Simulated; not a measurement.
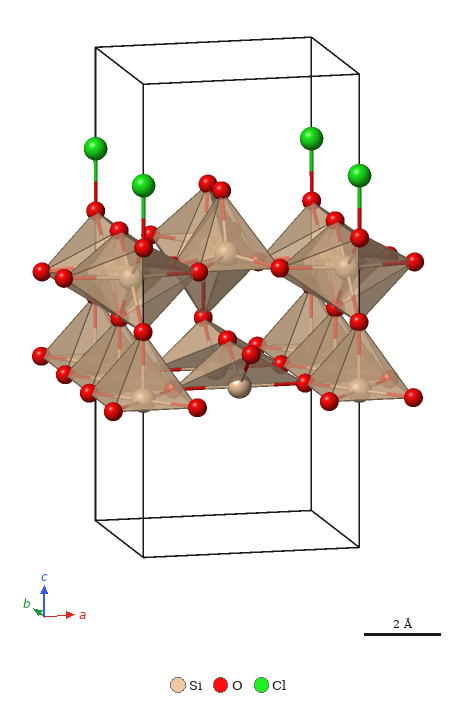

*The input geometry (polyhedral view of the cell of the calculation, with the vacuum cut short, seen slightly off an axis; polyhedra are completed across the faces of the cell).*

# Nudged elastic band, with input and output: Si8ClO16

System: Si8ClO16 (slab, 25 atoms in the cell).
Method: DFT PBE-D3(BJ), scalar-relativistic, plane waves, PAW, PAW set soft_1.

The structure derives from an entry of the Crystallography Open Database. One setting was made poor on purpose. The input holds or restrains some coordinates. It belongs to a series of runs on one base structure; here: an input spoilt on purpose.

The input:
```yaml
crystal:
  lattice:
    - [5.916928, 0.0, 0.0]
    - [0.0, 5.3368, 0.0]
    - [0.0, 0.0, 17.764311]
  atoms:
    - { symbol: Si, position: [0.0, 0.0, 0.0562926] }
    - { symbol: Si, position: [0.5, 0.25, 0.0562926] }
    - { symbol: O, position: [-4.258e-05, 0.00622694, 0.15991516] }
    - { symbol: O, position: [0.1948, 0.25, 0.0562926] }
    - { symbol: O, position: [0.50002334, 0.00444453, 0.11833261] }
    - { symbol: O, position: [0.8052, 0.25, 0.0562926] }
    - { symbol: Si, position: [0.49993196, -0.0100607, 0.23329449] }
    - { symbol: Si, position: [-3.927e-05, 0.2621426, 0.22844369] }
    - { symbol: O, position: [0.49981898, -0.09730236, 0.32776837] }
    - { symbol: O, position: [0.68842613, 0.25092604, 0.23330978] }
    - { symbol: O, position: [8.547e-05, -0.00491507, 0.2891736] }
    - { symbol: O, position: [0.31152362, 0.25094855, 0.23329258] }
    - { symbol: Si, position: [0.0, 0.5, 0.0562926] }
    - { symbol: Si, position: [0.5, 0.75, 0.0562926] }
    - { symbol: O, position: [-3.329e-05, 0.49313936, 0.15389941] }
    - { symbol: O, position: [0.1948, 0.75, 0.0562926] }
    - { symbol: O, position: [0.50001785, 0.49776095, 0.11306904] }
    - { symbol: O, position: [0.8052, 0.75, 0.0562926] }
    - { symbol: Si, position: [0.49994479, 0.51003719, 0.24352689] }
    - { symbol: Si, position: [-2.101e-05, 0.73692716, 0.22396983] }
    - { symbol: O, position: [0.49990495, 0.62008814, 0.33353922] }
    - { symbol: O, position: [0.69650159, 0.74565472, 0.21503143] }
    - { symbol: O, position: [2.721e-05, 0.50526127, 0.28660196] }
    - { symbol: O, position: [0.30342026, 0.74565268, 0.21500017] }
    - { symbol: Cl, position: [-0.00033109, -0.00467766, 0.38417033] }
magnetization:
  spin_polarized: true
basis:
  ecutwfc: 420.0
kpoints:
  mp_grid: { grid: [2, 2, 1] }
hamiltonian:
  xc: pbe
  dispersion: d3bj
  pseudopotentials: { kind: paw, paw: { folder: soft_1 } }
scf:
  occupations: { method: gaussian, width: 0.05 }
  lower_state_search: "off"
  max_iter: 51
neb:
  images: 2
  f_tol: 0.05
  max_iterations: 8
  order_check: false
  constraints: [{ sites: [0, 1, 3, 5, 12, 13, 15, 17] }]
  final_atoms:
    - { symbol: Si, position: [0.0, 0.0, 0.05629264] }
    - { symbol: Si, position: [0.50000001, 0.25, 0.05629264] }
    - { symbol: O, position: [-0.00109894, -0.00070731, 0.15391925] }
    - { symbol: O, position: [0.1948, 0.25, 0.05629264] }
    - { symbol: O, position: [0.50057957, -0.00084388, 0.11804048] }
    - { symbol: O, position: [0.80520002, 0.25, 0.05629264] }
    - { symbol: Si, position: [0.49973546, -0.00021396, 0.22808627] }
    - { symbol: Si, position: [-0.0025489, 0.24999388, 0.22849468] }
    - { symbol: O, position: [0.51241589, 0.00704197, 0.33167423] }
    - { symbol: O, position: [0.69081984, 0.24999634, 0.22109927] }
    - { symbol: O, position: [0.00227977, 0.00157337, 0.2863158] }
    - { symbol: O, position: [0.30964212, 0.24999929, 0.2212726] }
    - { symbol: Si, position: [0.0, 0.5, 0.05629264] }
    - { symbol: Si, position: [0.50000001, 0.75, 0.05629264] }
    - { symbol: O, position: [-0.00110283, 0.50070306, 0.15391947] }
    - { symbol: O, position: [0.1948, 0.75, 0.05629264] }
    - { symbol: O, position: [0.50058551, 0.50084198, 0.11804099] }
    - { symbol: O, position: [0.80520002, 0.75, 0.05629264] }
    - { symbol: Si, position: [0.49973711, 0.5002112, 0.22808331] }
    - { symbol: Si, position: [0.00169882, 0.74999322, 0.23025935] }
    - { symbol: O, position: [0.51241868, 0.49297717, 0.3316735] }
    - { symbol: O, position: [0.68936816, 0.74999978, 0.22574687] }
    - { symbol: O, position: [0.00227419, 0.49841483, 0.28631466] }
    - { symbol: O, position: [0.30965355, 0.75000055, 0.22272301] }
    - { symbol: Cl, position: [0.39470724, 0.25001341, 0.36724636] }
  n_images: 5
```

Hardware: 2 threads of Arm Neoverse V2, 24 GiB of memory available, shared host.

Run as:
```bash
dft run input.yaml --threads 2 --pin off --max-ram 5120MiB --backend cpu --events-out ev --progress --plain --runs-dir out
```

Log:
```
Error: YAML parse error: error: line 78 column 3: unknown field `n_images`, expected one of images, spring, climbing, order_check, relax_end_points, f_tol, exx_force_gate, max_iterations, max_displacement, density_extrapolation, optimiser, initial_path, freeze_fraction, magnetization_jump, magnetization_bend, levels_near_fermi, parallel_images, constraints, final_atoms
  --> <input>:78:3
   |
76 |     - { symbol: O, position: [0.30965355, 0.75000055, 0.22272301] }
77 |     - { symbol: Cl, position: [0.39470724, 0.25001341, 0.36724636] …
78 |   n_images: 5
   |   ^ unknown field `n_images`, expected one of images, spring, climbing, order_check, relax_end_points, f_tol, exx_force_gate, max_iterations, max_displacement, density_extrapolation, optimiser, initial_path, freeze_fraction, magnetization_jump, magnetization_bend, levels_near_fermi, parallel_images, constraints, final_atoms
79 | checkpoint: { write: ck, compress: false, write_wavefunctions: fals…
   |
```

Outcome:

```tsv
quantity	value
outcome	refused by the program
```

What went wrong:

The program refused the input: “YAML parse error: error: line 78 column 3: unknown field `n_images`, expected one of images, spring, climbing, order_check, relax_end_points, f_tol, exx_force_gate, max_iterations, max_displacement, density_extrapolation, optimiser, initial_path, freeze_fraction, magnetization_jump, magnetization_bend, …” A deliberately poor setting: bad input.

Timing: the PBE-D3(BJ) path search behind this (25 atoms in its input) lasted 0.02 s of wall time on 2 threads of Arm Neoverse V2. The machine was shared with other jobs. The program was a development build.
